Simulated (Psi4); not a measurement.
## CCl$_{2}$NSi: molecular dynamics (part 1 of 2)

CCl$_{2}$NSi, multiplicity 2, SMILES N#C[Si](Cl)Cl, computed with wB97X-D/cc-pVDZ, UKS (Psi4 1.11).

The geometry comes from this level: PBE0-D4/def2-TZVP.

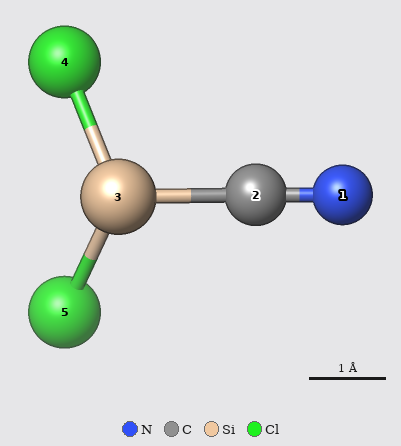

*The starting structure (ball-and-stick view, seen at a tilt; atoms are numbered from 1 in the order of the input).*

Bond lengths as drawn: Cl–Si 2.03 Å, C–N 1.15 Å and C–Si 1.84 Å.

**The input (run_ase.py)**
```python
import numpy as np
from ase.calculators.psi4 import Psi4
from ase import Atoms
from ase import units
from ase.md.velocitydistribution import MaxwellBoltzmannDistribution, Stationary
from ase.md.verlet import VelocityVerlet

atoms = Atoms(['N', 'C', 'Si', 'Cl', 'Cl'], positions=[
    [1.201600, -1.321300, 1.493500],
    [0.679800, -0.711000, 0.665600],
    [-0.019800, 0.182100, -0.779800],
    [-1.952900, -0.397300, -0.997900],
    [0.141100, 2.173800, -0.422800],
])
calc = Psi4(atoms=atoms, method='wb97x-d', basis='cc-pVDZ', memory='1600MB', num_threads=1, charge=0, multiplicity=2, label='ccl2nsi', reference='uks')
atoms.calc = calc

MaxwellBoltzmannDistribution(atoms, temperature_K=1000.0, rng=np.random.default_rng(519))
Stationary(atoms)
dyn = VelocityVerlet(atoms, 0.5 * units.fs)
def show():
    ep, ek = atoms.get_potential_energy(), atoms.get_kinetic_energy()
    print(f'step {dyn.nsteps:3d}  Epot {ep:14.6f}  Ekin {ek:9.6f}  Etot {ep + ek:14.6f} eV  T {atoms.get_temperature():7.1f} K')
dyn.attach(show)
dyn.run(15)
```

Command:
```bash
python run_ase.py
```

**The program's output**
```
gradient() will perform analytic gradient computation.

   => Loading Basis Set <=

    Name: CC-PVDZ
    Role: ORBITAL
    Keyword: BASIS

   => WB97X-D: Empirical Dispersion <=

    Chai and Head-Gordon Dispersion Correction

        s6 =       1.000000

         ---------------------------------------------------------
                                   SCF
                              UKS Reference
                        1 Threads,   1525 MiB Core
         ---------------------------------------------------------

  ==> Geometry <==

    Molecular point group: c1
    Full point group: C1

    Geometry (in Angstrom), charge = 0, multiplicity = 2:

       Center              X                  Y                   Z               Mass
    ------------   -----------------  -----------------  -----------------  -----------------
         N            1.534078215141    -1.610433605487     1.875953091282    14.003074004430
         C            0.958207408413    -1.071090083215     1.013600619437    12.000000000000
         SI           0.347281356216    -0.156421227365    -0.478286194346    27.976926534650
         CL          -1.668840702489    -0.715802993753    -0.632588649116    34.968852682000
         CL           0.447863707500     1.853394996088    -0.083801445387    34.968852682000

  Running in c1 symmetry.

  Rotational constants: A =      0.07920  B =      0.07531  C =      0.04123 [cm^-1]
  Rotational constants: A =   2374.31859  B =   2257.78407  C =   1235.89916 [MHz]
  Nuclear repulsion =  291.732631256916818

  Charge       = 0
  Multiplicity = 2
  Electrons    = 61
  Nalpha       = 31
  Nbeta        = 30

  ==> Algorithm <==

  SCF Algorithm Type is DF.
  DIIS enabled.
  MOM disabled.
  Fractional occupation disabled.
  Guess Type is SAD.
  Energy threshold   = 1.00e-08
  Density threshold  = 1.00e-08
  Integral threshold = 1.00e-12

  ==> Primary Basis <==

  Basis Set: CC-PVDZ
    Blend: CC-PVDZ
    Number of shells: 36
    Number of basis functions: 82
    Number of Cartesian functions: 87
    Spherical Harmonics?: true
    Max angular momentum: 2

  ==> DFT Potential <==

   => LibXC <=

    Version 7.1.2

   => Composite Functional: WB97X-D <=

    wB97X-D Hyb-GGA Exchange-Correlation Functional

    Deriv               =              1
    GGA                 =           TRUE
    Meta                =          FALSE

    Exchange Hybrid     =           TRUE
    MP2 Hybrid          =          FALSE

   => Exchange-Correlation Functionals <=

    1.0000   wB97X-D range-separated functional

   => Exact (HF) Exchange <=

    0.7780            HF,LR [omega = 0.2000]
    0.2220               HF

   => LibXC Density Thresholds  <==

    XC_HYB_GGA_XC_WB97X_D:  1.00E-14

   => Molecular Quadrature <=

    Radial Scheme          =       TREUTLER
    Pruning Scheme         =           NONE
    Nuclear Scheme         =       TREUTLER

    Blocking Scheme        =         OCTREE
    BS radius alpha        =              1
    Pruning alpha          =              1
    Radial Points          =             75
    Spherical Points       =            302
    Total Points           =         106004
    Total Blocks           =            867
    Max Points             =            256
    Max Functions          =             82
    Weights Tolerance      =       1.00E-15

   => Loading Basis Set <=

    Name: (CC-PVDZ AUX)
    Role: JKFIT
    Keyword: DF_BASIS_SCF

  ==> Integral Setup <==

  DFHelper Memory: AOs need 0.074 GiB; user supplied 0.910 GiB.
  SCF_SUBTYPE=INCORE selected. In-core MEM_DF algorithm will be used.
  Using in-core AOs.

  ==> MemDFJK: Density-Fitted J/K Matrices <==

    J tasked:                   Yes
    K tasked:                   Yes
    wK tasked:                  Yes
    Omega:                2.000E-01
    Memory [MiB]:               931
    Algorithm:                 Core
    Schwarz Cutoff:           1E-12
    Mask sparsity (%):       0.1190
    Fitting Condition:        1E-10

   => Auxiliary Basis Set <=

  Basis Set: (CC-PVDZ AUX)
    Blend: CC-PVDZ-JKFIT
    Number of shells: 156
    Number of basis functions: 476
    Number of Cartesian functions: 552
    Spherical Harmonics?: true
    Max angular momentum: 3

  Cached 100.0% of DFT collocation blocks in 0.208 [GiB].

  Minimum eigenvalue in the overlap matrix is 6.5594402986E-03.
  Reciprocal condition number of the overlap matrix is 1.8097592743E-03.
    Using symmetric orthogonalization.

  ==> Pre-Iterations <==

  SCF Guess: Superposition of Atomic Densities via on-the-fly atomic UHF (no occupation information).

   -------------------------
    Irrep   Nso     Nmo
   -------------------------
     A         82      82
   -------------------------
    Total      82      82
   -------------------------

  ==> Iterations <==

                           Total Energy        Delta E     RMS |[F,P]|

   @DF-UKS iter SAD: -1302.04329310643311   -1.30204e+03   0.00000e+00
   @DF-UKS iter   1: -1302.60973487187630   -5.66442e-01   5.77128e-03 DIIS/ADIIS
   @DF-UKS iter   2: -1302.54038507090627    6.93498e-02   7.81850e-03 DIIS/ADIIS
   @DF-UKS iter   3: -1302.74195740270511   -2.01572e-01   1.39560e-03 DIIS/ADIIS
   @DF-UKS iter   4: -1302.74890634435428   -6.94894e-03   4.31955e-04 DIIS/ADIIS
   @DF-UKS iter   5: -1302.75000897532755   -1.10263e-03   1.02828e-04 DIIS/ADIIS
   @DF-UKS iter   6: -1302.75016115159224   -1.52176e-04   4.47387e-05 DIIS
   @DF-UKS iter   7: -1302.75018915566102   -2.80041e-05   1.53799e-05 DIIS
   @DF-UKS iter   8: -1302.75019325700168   -4.10134e-06   5.86353e-06 DIIS
   @DF-UKS iter   9: -1302.75019375945953   -5.02458e-07   2.22313e-06 DIIS
   @DF-UKS iter  10: -1302.75019385861015   -9.91506e-08   8.35302e-07 DIIS
   @DF-UKS iter  11: -1302.75019387493489   -1.63247e-08   4.05014e-07 DIIS
   @DF-UKS iter  12: -1302.75019387868383   -3.74894e-09   2.26787e-07 DIIS
   @DF-UKS iter  13: -1302.75019388024521   -1.56138e-09   1.12463e-07 DIIS
   @DF-UKS iter  14: -1302.75019388067426   -4.29054e-10   4.53226e-08 DIIS
   @DF-UKS iter  15: -1302.75019388072701   -5.27507e-11   2.56923e-08 DIIS
   @DF-UKS iter  16: -1302.75019388074111   -1.40972e-11   1.24931e-08 DIIS
   @DF-UKS iter  17: -1302.75019388074247   -1.36424e-12   5.93317e-09 DIIS
  Energy and wave function converged.

  ==> Post-Iterations <==

   Electrons on quadrature grid:
      Nalpha   =   31.0000003693 ; deviation = 3.693e-07
      Nbeta    =   30.0000002440 ; deviation = 2.440e-07
      Ntotal   =   61.0000006134 ; deviation = 6.134e-07

   @Spin Contamination Metric:   2.625275635E-03
   @S^2 Expected:                7.500000000E-01
   @S^2 Observed:                7.526252756E-01
   @S   Expected:                5.000000000E-01
   @S   Observed:                5.000000000E-01

    Orbital Energies [Eh]
    ---------------------

    Alpha Occupied:

       1A   -101.752068     2A   -101.743595     3A    -66.423340
       4A    -14.492245     5A    -10.355702     6A     -9.625713
       7A     -9.616375     8A     -7.371309     9A     -7.364513
      10A     -7.363740    11A     -7.362034    12A     -7.355305
      13A     -7.354450    14A     -5.526641    15A     -3.872273
      16A     -3.871204    17A     -3.869954    18A     -1.032003
      19A     -0.979552    20A     -0.951157    21A     -0.714449
      22A     -0.576946    23A     -0.530559    24A     -0.495819
      25A     -0.484321    26A     -0.463335    27A     -0.461850
      28A     -0.445118    29A     -0.439031    30A     -0.430339
      31A     -0.351347

    Alpha Virtual:

      32A      0.008894    33A      0.014341    34A      0.107030
      35A      0.117324    36A      0.134182    37A      0.218636
      38A      0.291085    39A      0.300272    40A      0.319904
      41A      0.367538    42A      0.403902    43A      0.437123
      44A      0.443490    45A      0.532742    46A      0.553791
      47A      0.567729    48A      0.582061    49A      0.618597
      50A      0.648463    51A      0.653484    52A      0.682162
      53A      0.689888    54A      0.749907    55A      0.755846
      56A      0.779906    57A      0.785321    58A      0.789699
      59A      0.794355    60A      0.825315    61A      0.875153
      62A      0.887651    63A      0.898867    64A      0.914278
      65A      0.931868    66A      0.937094    67A      0.966596
      68A      1.017972    69A      1.158680    70A      1.192145
      71A      1.195240    72A      1.312475    73A      1.363400
      74A      1.448797    75A      1.477162    76A      1.598051
      77A      1.947061    78A      1.948293    79A      2.426049
      80A      2.480125    81A      2.537696    82A      2.882093

    Beta Occupied:

       1A   -101.751203     2A   -101.742757     3A    -66.419931
       4A    -14.491008     5A    -10.354929     6A     -9.624740
       7A     -9.615432     8A     -7.369411     9A     -7.363154
      10A     -7.362806    11A     -7.360187    12A     -7.353912
      13A     -7.353610    14A     -5.522606    15A     -3.868734
      16A     -3.867696    17A     -3.863815    18A     -1.028607
      19A     -0.973396    20A     -0.945496    21A     -0.698778
      22A     -0.565462    23A     -0.521898    24A     -0.481635
      25A     -0.478981    26A     -0.457945    27A     -0.455400
      28A     -0.440973    29A     -0.433678    30A     -0.428521

    Beta Virtual:

      31A     -0.110096    32A      0.018541    33A      0.028708
      34A      0.116141    35A      0.127144    36A      0.148605
      37A      0.219117    38A      0.295284    39A      0.302946
      40A      0.322910    41A      0.391612    42A      0.418787
      43A      0.447251    44A      0.469206    45A      0.541842
      46A      0.558655    47A      0.569120    48A      0.583751
      49A      0.620734    50A      0.654857    51A      0.657793
      52A      0.683859    53A      0.691290    54A      0.753269
      55A      0.760039    56A      0.783545    57A      0.789993
      58A      0.794166    59A      0.798753    60A      0.828040
      61A      0.879096    62A      0.891927    63A      0.907131
      64A      0.918206    65A      0.935247    66A      0.940787
      67A      0.975029    68A      1.023584    69A      1.160395
      70A      1.193558    71A      1.197208    72A      1.316984
      73A      1.367096    74A      1.454153    75A      1.481525
      76A      1.600253    77A      1.950984    78A      1.952225
      79A      2.429003    80A      2.482801    81A      2.541347
      82A      2.884332

    Final Occupation by Irrep:
              A
    DOCC [    30 ]
    SOCC [     1 ]
    NA   [    31 ]
    NB   [    30 ]

  @DF-UKS Final Energy: -1302.75019388074247

   => Energetics <=

    Nuclear Repulsion Energy =            291.7326312569168181
    One-Electron Energy =               -2377.3307726928446755
    Two-Electron Energy =                 847.9538626455471331
    DFT Exchange-Correlation Energy =     -65.1047214501010814
    Empirical Dispersion Energy =          -0.0011936402606944
    VV10 Nonlocal Energy =                  0.0000000000000000
    Total Energy =                      -1302.7501938807426995

  UHF NO Occupations:
  HONO-2 :   29  A 1.9997339
  HONO-1 :   30  A 1.9991979
  HONO-0 :   31  A 1.0000000
  LUNO+0 :   32  A 0.0008021
  LUNO+1 :   33  A 0.0002661
  LUNO+2 :   34  A 0.0001334
  LUNO+3 :   35  A 0.0000392

Computation Completed

Properties will be evaluated at   0.000000,   0.000000,   0.000000 [a0]

Properties computed using the SCF density matrix

 Multipole Moments:

 ------------------------------------------------------------------------------------
     Multipole            Electronic (a.u.)      Nuclear  (a.u.)        Total (a.u.)
 ------------------------------------------------------------------------------------
```

The Psi4 run behind this (5 atoms in its input) took 4.5 min of wall time on one thread of AMD EPYC 7R43 (Zen 3). The host was shared, so the time is rough.
